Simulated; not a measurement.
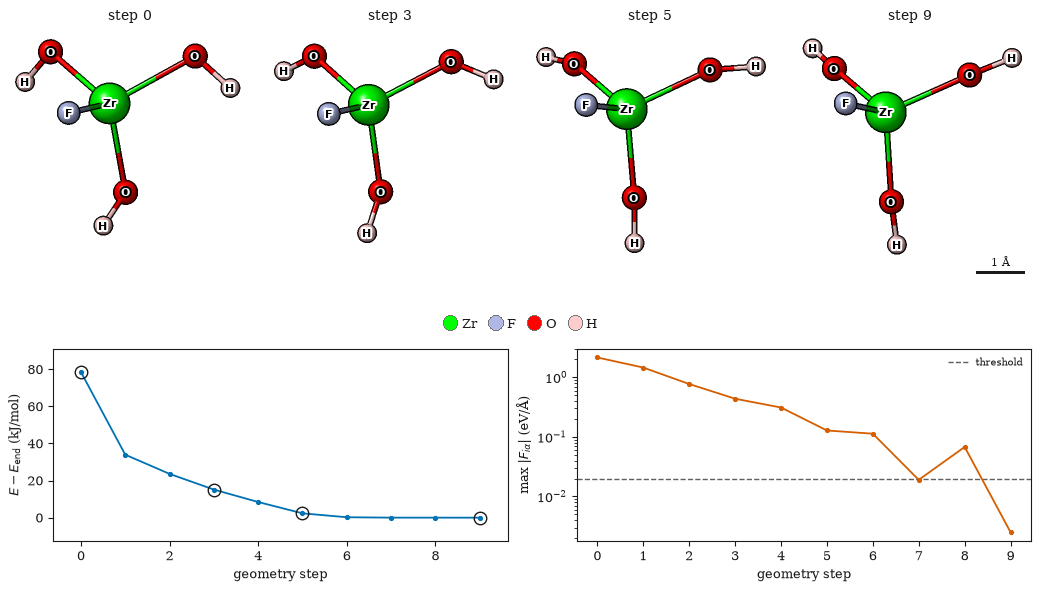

Frames of a relaxation of ZrH₃O₃F, marked on the history of the run. The picture is a ball-and-stick view, seen at a tilt.

The run prepares the start of a later molecular dynamics calculation, from a guessed geometry.

Method: RKS PBE/def2-SVP.

The input:
```yaml
crystal:
  periodic: [false, false, false]
  atoms:
    - { symbol: Zr, position_ang: [0.0, 0.0, 0.0] }
    - { symbol: F, position_ang: [0.0, 0.0, 1.98] }
    - { symbol: O, position_ang: [1.952, 0.0, -0.6893] }
    - { symbol: H, position_ang: [2.2684, -0.9521, -0.806] }
    - { symbol: O, position_ang: [-0.975, 1.6891, -0.6893] }
    - { symbol: H, position_ang: [-1.9328, 1.4584, -0.9117] }
    - { symbol: O, position_ang: [-0.975, -1.6891, -0.6893] }
    - { symbol: H, position_ang: [-1.4296, -2.1548, 0.0831] }
basis:
  gaussian: { orbitals: def2-SVP }
hamiltonian:
  xc: pbe
relax:
  f_tol: 0.02
  max_steps: 40
```

Command:
```bash
dft run input.yaml --threads 2 --pin off --max-ram 3072MiB --backend cpu --events-out ev --progress --plain --runs-dir out
```

**Describe the path.**

The atom that moves furthest after the best rigid fit is H6 (0.73 Å). Largest moves by element: H 0.73 Å, O 0.62 Å, Zr 0.23 Å, F 0.22 Å. Among the contacts that change: Zr1–O3 2.070 → 1.932 Å, Zr1–F2 1.980 → 1.934 Å, O3–H4 1.010 → 0.965 Å. Among the angles between lasting bonds that change: Zr1–O3–H4 109.5° → 172.6°, Zr1–O7–H8 109.5° → 172.5°. The energy falls by 78.5 kJ/mol in 9 geometry steps. Largest force component: 2.2 eV/Å at the start, 0.0025 eV/Å at the end. The forces were under the threshold at step 7 (counted from 0), but the run went on from there. From step 0 to 3: H6 moves most (0.24 Å), energy −63.4 kJ/mol. From step 3 to 5: H8 moves most (0.36 Å), energy −12.8 kJ/mol. From step 5 to 9: H atoms move most (0.23 Å), energy −2.34 kJ/mol.

| step | E − E(0), kJ/mol | largest force component, eV/Å |
| --- | --- | --- |
| 0 | 0.00 | 2.1509 |
| 1 | -44.57 | 1.4580 |
| 2 | -54.91 | 0.7721 |
| 3 | -63.38 | 0.4368 |
| 4 | -70.08 | 0.3110 |
| 5 | -76.19 | 0.1281 |
| 6 | -78.30 | 0.1130 |
| 7 | -78.51 | 0.0190 |
| 8 | -78.52 | 0.0677 |
| 9 | -78.53 | 0.0025 |

The PBE/def2-SVP relaxation behind this (8 atoms in its input) took 7.6 s of wall time on 2 threads of AMD EPYC 9R45 (Zen 5), with a peak memory of 0.16 GiB. The host was shared, so the time is rough. The program was a development build.
